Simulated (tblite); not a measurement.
## Saddle-point search, with input and output: C5H11FSi

System: C5H11FSi, SMILES F[C@H]1CCCC[SiH2]1.
Method: GFN2-xTB saddle search (eigenvector following) and harmonic vibrations, gas phase (tblite 0.8.0).

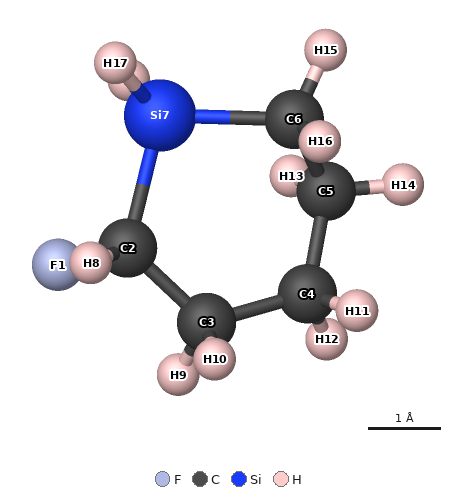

Fig. 1: The structure as given in the input (ball-and-stick view, seen at a tilt; atoms are numbered from 1 in the order of the input).

**Summary**

- outcome: converged
- total energy: −619.6689 eV
- point group: C1
- hardware: 1 CPU thread, shared host
- wall time: 6.8 s
- peak memory: 0.2 GiB

**Input**
```
{"job": {"xc": "GFN2-xTB", "basis": "xTB", "kind": "saddle"}, "charge": 0, "multiplicity": 1}
F      2.052931    -1.527413     0.711213
C      1.130251    -1.123778    -0.261464
C     -0.276503    -1.514389     0.220472
C     -1.323059    -0.438997     0.604931
C     -0.910270     1.031487     0.626265
C     -0.239036     1.472757    -0.674191
Si     1.497050     0.722131    -0.661730
H      1.380739    -1.749379    -1.126748
H     -0.117667    -2.163699     1.084267
H     -0.725613    -2.137297    -0.555241
H     -2.162920    -0.529635    -0.088377
H     -1.709217    -0.682122     1.597783
H     -0.239972     1.222515     1.467358
H     -1.817308     1.618771     0.798037
H     -0.207332     2.559982    -0.730300
H     -0.829804     1.130008    -1.524672
H      2.213861     0.840220    -1.933825
H      2.283872     1.268838     0.446223
```

The first line tells a small driver script what to run in tblite; the rest is the geometry in Å.

Command:
```bash
OMP_NUM_THREADS=1 python <driver script> task.json out
```

**Output**
```
step      E/eV     max force
  0    -619.43248   0.0404
  1    -619.45158   0.0690
  2    -619.47049   0.0922
  3    -619.48943   0.0789
  4    -619.50728   0.1282
  5    -619.51850   0.2250
  6    -619.51485   0.0400
  7    -619.52501   0.0409
  8    -619.53510   0.0417
  9    -619.54515   0.0419
 10    -619.55499   0.0546
 11    -619.56485   0.0375
 12    -619.57844   0.0495
 13    -619.59184   0.0547
 14    -619.60435   0.0852
 15    -619.60895   0.1837
 16    -619.60811   0.0391
 17    -619.61326   0.0405
 18    -619.62009   0.0361
 19    -619.62917   0.0395
 20    -619.63708   0.0813
 21    -619.63162   0.0280
 22    -619.63502   0.0264
 23    -619.64112   0.0335
 24    -619.64677   0.0291
 25    -619.65368   0.0375
 26    -619.65938   0.0279
 27    -619.66486   0.0594
 28    -619.66204   0.0145
 29    -619.66498   0.0239
 30    -619.66710   0.0250
 31    -619.66841   0.0136
 32    -619.66884   0.0228
 33    -619.66889   0.0020
lowest wavenumbers (cm-1): -65.6 99.6 239.3 282.8 323.4 386.0
```

**Trajectory as extended XYZ (Å, eV, eV/Å), 12 frames, from step=0 to step=33**
```
18
Properties=species:S:1:pos:R:3:forces:R:3 step=0 energy=-619.43248
F     2.0529   -1.5274    0.7112   -0.0030   0.0310   0.0210
C     1.1303   -1.1238   -0.2615   -0.0010   0.0020   0.0080
C    -0.2765   -1.5144    0.2205    0.0000  -0.0020   0.0020
C    -1.3231   -0.4390    0.6049   -0.0050  -0.0030  -0.0100
C    -0.9103    1.0315    0.6263    0.0050  -0.0060   0.0050
C    -0.2390    1.4728   -0.6742    0.0010   0.0080   0.0110
Si    1.4970    0.7221   -0.6617   -0.0060  -0.0020  -0.0140
H     1.3807   -1.7494   -1.1267    0.0130  -0.0090   0.0220
H    -0.1177   -2.1637    1.0843    0.0020   0.0050   0.0070
H    -0.7256   -2.1373   -0.5552    0.0040  -0.0110   0.0050
H    -2.1629   -0.5296   -0.0884    0.0090   0.0100  -0.0320
H    -1.7092   -0.6821    1.5978   -0.0280  -0.0110  -0.0270
H    -0.2400    1.2225    1.4674    0.0100  -0.0180   0.0070
H    -1.8173    1.6188    0.7980    0.0100  -0.0010   0.0150
H    -0.2073    2.5600   -0.7303    0.0040   0.0060   0.0230
H    -0.8298    1.1300   -1.5247   -0.0090   0.0180   0.0090
H     2.2139    0.8402   -1.9338   -0.0210  -0.0160  -0.0220
H     2.2839    1.2688    0.4462    0.0130  -0.0010  -0.0310
18
Properties=species:S:1:pos:R:3:forces:R:3 step=3 energy=-619.48943
F     2.0005   -1.3630    0.8866   -0.0500   0.0410  -0.0240
C     1.1437   -1.1114   -0.1949    0.0370  -0.0150   0.0020
C    -0.2772   -1.5244    0.2148   -0.0080   0.0000   0.0010
C    -1.3438   -0.4511    0.5372   -0.0370  -0.0020   0.0010
C    -0.8872    1.0001    0.6648   -0.0100  -0.0160   0.0100
C    -0.2423    1.5074   -0.6255    0.0060   0.0090  -0.0010
Si    1.4696    0.7079   -0.7421    0.0160   0.0040  -0.0140
H     1.4915   -1.8107   -0.9665    0.0100   0.0190   0.0610
H    -0.1523   -2.1662    1.0902   -0.0080   0.0030   0.0020
H    -0.6783   -2.1561   -0.5801    0.0080  -0.0020   0.0050
H    -2.1120   -0.4838   -0.2428    0.0580   0.0100   0.0260
H    -1.8340   -0.7316    1.4748    0.0080   0.0090  -0.0780
H    -0.1875    1.1044    1.4981   -0.0110  -0.0210  -0.0190
H    -1.7689    1.6030    0.9029    0.0160  -0.0120   0.0120
H    -0.1726    2.5953   -0.6099    0.0070  -0.0250   0.0190
H    -0.8767    1.2456   -1.4748    0.0120   0.0280   0.0370
H     2.0536    0.7447   -2.0881   -0.0450  -0.0170   0.0200
H     2.3739    1.2901    0.2550   -0.0090  -0.0140  -0.0590
18
Properties=species:S:1:pos:R:3:forces:R:3 step=6 energy=-619.51485
F     1.9950   -1.3113    0.9121   -0.0060   0.0210   0.0160
C     1.1446   -1.1085   -0.1831    0.0010   0.0010   0.0080
C    -0.2712   -1.5295    0.2353   -0.0060  -0.0060   0.0050
C    -1.3518   -0.4557    0.4919   -0.0090  -0.0070  -0.0100
C    -0.8852    0.9845    0.6788   -0.0020  -0.0070   0.0040
C    -0.2378    1.5285   -0.5948    0.0020   0.0070   0.0080
Si    1.4547    0.7005   -0.7716   -0.0040  -0.0010  -0.0110
H     1.5110   -1.8241   -0.9282    0.0120  -0.0050   0.0190
H    -0.1421   -2.1206    1.1455   -0.0040   0.0120   0.0000
H    -0.6586   -2.2089   -0.5267    0.0100  -0.0030   0.0130
H    -2.0591   -0.4641   -0.3421    0.0250   0.0040  -0.0140
H    -1.9108   -0.7512    1.3835   -0.0120  -0.0030  -0.0380
H    -0.1838    1.0498    1.5134   -0.0010  -0.0160   0.0020
H    -1.7598    1.5880    0.9384    0.0030  -0.0050   0.0100
H    -0.1432    2.6125   -0.5379    0.0100   0.0000   0.0230
H    -0.8865    1.3160   -1.4462    0.0000   0.0250   0.0130
H     1.9748    0.7110   -2.1418   -0.0300  -0.0150  -0.0170
H     2.4099    1.2831    0.1736    0.0120  -0.0030  -0.0330
18
Properties=species:S:1:pos:R:3:forces:R:3 step=9 energy=-619.54515
F     1.9627   -1.2217    0.9866   -0.0180   0.0240   0.0020
C     1.1508   -1.1000   -0.1498    0.0110  -0.0020   0.0090
C    -0.2682   -1.5351    0.2379   -0.0020  -0.0030   0.0030
C    -1.3570   -0.4627    0.4512   -0.0110  -0.0040  -0.0110
C    -0.8816    0.9663    0.6946   -0.0030  -0.0080   0.0010
C    -0.2312    1.5498   -0.5599    0.0030   0.0090   0.0050
Si    1.4364    0.6879   -0.8125    0.0020   0.0010  -0.0120
H     1.5639   -1.8430   -0.8424    0.0090   0.0040   0.0300
H    -0.1564   -2.1111    1.1601   -0.0040   0.0070   0.0020
H    -0.6303   -2.2280   -0.5241    0.0090  -0.0040   0.0080
H    -2.0140   -0.4462   -0.4230    0.0250   0.0040  -0.0070
H    -1.9688   -0.7734    1.3021   -0.0060  -0.0010  -0.0380
H    -0.1791    0.9935    1.5302   -0.0030  -0.0150   0.0000
H    -1.7501    1.5689    0.9757    0.0020  -0.0060   0.0080
H    -0.1043    2.6271   -0.4534    0.0100  -0.0090   0.0220
H    -0.8976    1.3978   -1.4112    0.0060   0.0250   0.0210
H     1.8647    0.6502   -2.2146   -0.0340  -0.0160  -0.0030
H     2.4600    1.2798    0.0525    0.0030  -0.0080  -0.0410
18
Properties=species:S:1:pos:R:3:forces:R:3 step=12 energy=-619.57844
F     1.9536   -1.1521    1.0222   -0.0150   0.0200  -0.0040
C     1.1547   -1.0951   -0.1289    0.0140   0.0010   0.0090
C    -0.2596   -1.5398    0.2623   -0.0080  -0.0020   0.0060
C    -1.3602   -0.4704    0.3938   -0.0160  -0.0060  -0.0130
C    -0.8874    0.9462    0.7078   -0.0050  -0.0090  -0.0040
C    -0.2197    1.5775   -0.5141    0.0020   0.0150   0.0000
Si    1.4133    0.6744   -0.8507    0.0060   0.0060  -0.0140
H     1.5937   -1.8551   -0.7859    0.0060   0.0080   0.0260
H    -0.1530   -2.0557    1.2202   -0.0060   0.0120   0.0010
H    -0.6013   -2.2824   -0.4616    0.0090  -0.0040   0.0130
H    -1.9365   -0.4312   -0.5354    0.0340   0.0020   0.0070
H    -2.0457   -0.7965    1.1810    0.0060   0.0040  -0.0490
H    -0.1947    0.9335    1.5518   -0.0070  -0.0140  -0.0020
H    -1.7553    1.5429    1.0023    0.0000  -0.0070   0.0050
H    -0.0509    2.6415   -0.3442    0.0090  -0.0240   0.0200
H    -0.8987    1.5040   -1.3666    0.0170   0.0260   0.0330
H     1.7398    0.5940   -2.2791   -0.0360  -0.0140   0.0110
H     2.5078    1.2642   -0.0747   -0.0090  -0.0140  -0.0460
18
Properties=species:S:1:pos:R:3:forces:R:3 step=15 energy=-619.60895
F     1.9889   -1.1376    0.9950    0.0200   0.0050   0.0380
C     1.1564   -1.0988   -0.1310   -0.0520  -0.0100   0.0300
C    -0.2452   -1.5398    0.3129   -0.0670  -0.0960   0.0390
C    -1.3583   -0.4777    0.3276   -0.0290  -0.0760  -0.0160
C    -0.9076    0.9293    0.7122   -0.0060  -0.0080  -0.0190
C    -0.2055    1.6073   -0.4645   -0.0170   0.0150   0.0120
Si    1.3888    0.6644   -0.8743   -0.0270   0.0080  -0.0030
H     1.5822   -1.8597   -0.7921    0.0120  -0.0340  -0.0190
H    -0.1280   -1.9454    1.3274   -0.0300   0.0870  -0.1590
H    -0.5794   -2.3674   -0.3260    0.0580   0.1230   0.1190
H    -1.8306   -0.4276   -0.6605    0.0730  -0.0100   0.0760
H    -2.1246   -0.8161    1.0339    0.0550   0.0150  -0.0880
H    -0.2397    0.8851    1.5748   -0.0110  -0.0130  -0.0040
H    -1.7845    1.5142    1.0030   -0.0010  -0.0030   0.0000
H     0.0073    2.6501   -0.2266    0.0060  -0.0220   0.0220
H    -0.8846    1.6181   -1.3198    0.0130   0.0250   0.0270
H     1.6260    0.5630   -2.3167   -0.0230  -0.0120  -0.0370
H     2.5384    1.2385   -0.1754    0.0270   0.0060  -0.0170
18
Properties=species:S:1:pos:R:3:forces:R:3 step=18 energy=-619.62009
F     1.9870   -1.1215    1.0076    0.0070   0.0110   0.0130
C     1.1583   -1.0984   -0.1223   -0.0030   0.0060   0.0030
C    -0.2428   -1.5380    0.3197   -0.0100  -0.0020   0.0070
C    -1.3556   -0.4808    0.3111   -0.0070  -0.0070  -0.0120
C    -0.9121    0.9232    0.7143   -0.0040  -0.0040  -0.0040
C    -0.2015    1.6140   -0.4491    0.0010   0.0110   0.0060
Si    1.3804    0.6592   -0.8849   -0.0040   0.0040  -0.0090
H     1.5896   -1.8650   -0.7749    0.0080  -0.0070   0.0030
H    -0.1326   -1.9236    1.3367   -0.0030   0.0170   0.0030
H    -0.5689   -2.3722   -0.3054    0.0060  -0.0040   0.0180
H    -1.7999   -0.4262   -0.6866    0.0260   0.0000  -0.0010
H    -2.1374   -0.8241    0.9941    0.0030   0.0010  -0.0360
H    -0.2504    0.8700    1.5810   -0.0090  -0.0100   0.0010
H    -1.7910    1.5052    1.0047   -0.0040  -0.0060   0.0000
H     0.0254    2.6485   -0.1898    0.0090  -0.0140   0.0200
H    -0.8815    1.6523   -1.3027    0.0120   0.0220   0.0220
H     1.5816    0.5430   -2.3337   -0.0280  -0.0110  -0.0020
H     2.5512    1.2343   -0.2197    0.0010  -0.0070  -0.0300
18
Properties=species:S:1:pos:R:3:forces:R:3 step=21 energy=-619.63162
F     1.9916   -1.1052    1.0122   -0.0010   0.0090   0.0020
C     1.1604   -1.0979   -0.1164    0.0020   0.0010   0.0040
C    -0.2387   -1.5369    0.3325   -0.0010  -0.0010   0.0060
C    -1.3528   -0.4841    0.2881   -0.0010  -0.0030  -0.0100
C    -0.9195    0.9161    0.7155   -0.0030  -0.0030  -0.0010
C    -0.1948    1.6236   -0.4288    0.0030   0.0070   0.0070
Si    1.3695    0.6536   -0.8967   -0.0030  -0.0010  -0.0070
H     1.5948   -1.8685   -0.7628    0.0040  -0.0010   0.0080
H    -0.1321   -1.8912    1.3611   -0.0010   0.0130   0.0050
H    -0.5580   -2.3905   -0.2695    0.0060  -0.0040   0.0150
H    -1.7605   -0.4248   -0.7244    0.0190   0.0000  -0.0100
H    -2.1572   -0.8320    0.9412   -0.0040  -0.0020  -0.0260
H    -0.2684    0.8518    1.5895   -0.0090  -0.0080   0.0030
H    -1.8021    1.4938    1.0027   -0.0050  -0.0050  -0.0010
H     0.0505    2.6463   -0.1417    0.0110  -0.0070   0.0200
H    -0.8737    1.6975   -1.2807    0.0070   0.0200   0.0150
H     1.5274    0.5225   -2.3497   -0.0260  -0.0100  -0.0030
H     2.5636    1.2256   -0.2720    0.0020  -0.0060  -0.0270
18
Properties=species:S:1:pos:R:3:forces:R:3 step=24 energy=-619.64677
F     2.0324   -1.1334    0.9728    0.0000   0.0030  -0.0010
C     1.1614   -1.1063   -0.1246   -0.0010  -0.0020   0.0050
C    -0.2275   -1.5296    0.3703   -0.0070  -0.0110   0.0090
C    -1.3459   -0.4904    0.2514   -0.0040  -0.0090  -0.0090
C    -0.9417    0.9089    0.7109   -0.0030  -0.0010  -0.0050
C    -0.1857    1.6392   -0.3980   -0.0020   0.0100   0.0050
Si    1.3564    0.6490   -0.9015   -0.0020   0.0030  -0.0060
H     1.5650   -1.8733   -0.7947    0.0000  -0.0010   0.0040
H    -0.1127   -1.7997    1.4238   -0.0020   0.0190  -0.0150
H    -0.5441   -2.4309   -0.1608    0.0100   0.0110   0.0250
H    -1.6874   -0.4337   -0.7859    0.0210  -0.0010   0.0070
H    -2.1873   -0.8456    0.8525    0.0070   0.0010  -0.0270
H    -0.3177    0.8363    1.6041   -0.0120  -0.0050  -0.0020
H    -1.8367    1.4766    0.9790   -0.0020  -0.0050  -0.0040
H     0.0844    2.6428   -0.0679    0.0050  -0.0160   0.0140
H    -0.8543    1.7658   -1.2522    0.0130   0.0150   0.0200
H     1.4644    0.5139   -2.3594   -0.0200  -0.0060   0.0020
H     2.5767    1.2104   -0.3196   -0.0020  -0.0060  -0.0220
18
Properties=species:S:1:pos:R:3:forces:R:3 step=27 energy=-619.66486
F     2.0813   -1.1531    0.9344   -0.0020  -0.0010  -0.0050
C     1.1672   -1.1153   -0.1258   -0.0020  -0.0030   0.0070
C    -0.2084   -1.5160    0.4214   -0.0180  -0.0210   0.0170
C    -1.3313   -0.5030    0.1934   -0.0070  -0.0170  -0.0050
C    -0.9813    0.8957    0.7004    0.0020   0.0090  -0.0100
C    -0.1630    1.6628   -0.3383   -0.0130   0.0290  -0.0030
Si    1.3314    0.6363   -0.9179    0.0080   0.0160  -0.0110
H     1.5354   -1.8831   -0.8152   -0.0030   0.0000   0.0030
H    -0.0907   -1.6674    1.4991   -0.0060   0.0120  -0.0490
H    -0.5124   -2.4747   -0.0090    0.0140   0.0400   0.0270
H    -1.5707   -0.4490   -0.8730    0.0150  -0.0010   0.0400
H    -2.2207   -0.8723    0.7121    0.0300   0.0080  -0.0240
H    -0.4155    0.8123    1.6314   -0.0190  -0.0020  -0.0210
H    -1.8992    1.4473    0.9221    0.0120  -0.0070  -0.0080
H     0.1555    2.6216    0.0758   -0.0130  -0.0490  -0.0120
H    -0.8074    1.8953   -1.1902    0.0350  -0.0020   0.0480
H     1.3269    0.4783   -2.3798   -0.0070   0.0010   0.0250
H     2.6028    1.1843   -0.4409   -0.0240  -0.0110  -0.0180
18
Properties=species:S:1:pos:R:3:forces:R:3 step=30 energy=-619.66710
F     2.0896   -1.1544    0.9293   -0.0010   0.0000  -0.0030
C     1.1693   -1.1165   -0.1249    0.0000  -0.0010   0.0020
C    -0.2042   -1.5126    0.4299   -0.0050  -0.0060   0.0060
C    -1.3276   -0.5059    0.1831   -0.0010  -0.0050  -0.0010
C    -0.9905    0.8934    0.6965    0.0000   0.0050  -0.0030
C    -0.1565    1.6665   -0.3246   -0.0060   0.0120  -0.0010
Si    1.3258    0.6331   -0.9222    0.0030   0.0060  -0.0050
H     1.5318   -1.8854   -0.8160   -0.0010   0.0000   0.0020
H    -0.0868   -1.6433    1.5093   -0.0010   0.0050  -0.0140
H    -0.5050   -2.4790    0.0178    0.0050   0.0120   0.0100
H    -1.5495   -0.4530   -0.8861    0.0060   0.0000   0.0100
H    -2.2230   -0.8784    0.6872    0.0080   0.0020  -0.0090
H    -0.4412    0.8093    1.6367   -0.0100   0.0000  -0.0090
H    -1.9133    1.4421    0.9036    0.0060  -0.0040  -0.0050
H     0.1728    2.6119    0.1088   -0.0040  -0.0200  -0.0030
H    -0.7928    1.9241   -1.1740    0.0150   0.0010   0.0200
H     1.2946    0.4690   -2.3825   -0.0050   0.0000   0.0100
H     2.6065    1.1792   -0.4718   -0.0090  -0.0050  -0.0090
18
Properties=species:S:1:pos:R:3:forces:R:3 step=33 energy=-619.66889
F     2.1084   -1.1577    0.9169    0.0000   0.0000   0.0000
C     1.1741   -1.1192   -0.1239    0.0000   0.0000   0.0000
C    -0.1945   -1.5052    0.4485    0.0000   0.0000   0.0000
C    -1.3202   -0.5126    0.1622    0.0000   0.0000   0.0000
C    -1.0115    0.8890    0.6871    0.0000   0.0010   0.0000
C    -0.1419    1.6740   -0.2949   -0.0010   0.0010  -0.0010
Si    1.3144    0.6264   -0.9315    0.0000   0.0000   0.0000
H     1.5238   -1.8903   -0.8191    0.0000   0.0000   0.0000
H    -0.0768   -1.5924    1.5317    0.0000   0.0000   0.0000
H    -0.4890   -2.4885    0.0748    0.0000   0.0000   0.0000
H    -1.5068   -0.4633   -0.9136    0.0000   0.0000   0.0000
H    -2.2278   -0.8923    0.6375    0.0000   0.0000   0.0000
H    -0.5001    0.8050    1.6483   -0.0010   0.0000  -0.0010
H    -1.9446    1.4317    0.8594    0.0010  -0.0010   0.0000
H     0.2113    2.5893    0.1809    0.0000  -0.0020   0.0000
H    -0.7593    1.9876   -1.1385    0.0010   0.0000   0.0010
H     1.2262    0.4501   -2.3880    0.0000   0.0000   0.0000
H     2.6143    1.1684   -0.5378    0.0000   0.0000   0.0000
```

Hardware: one thread of Arm Neoverse V1. The machine was shared with other jobs.
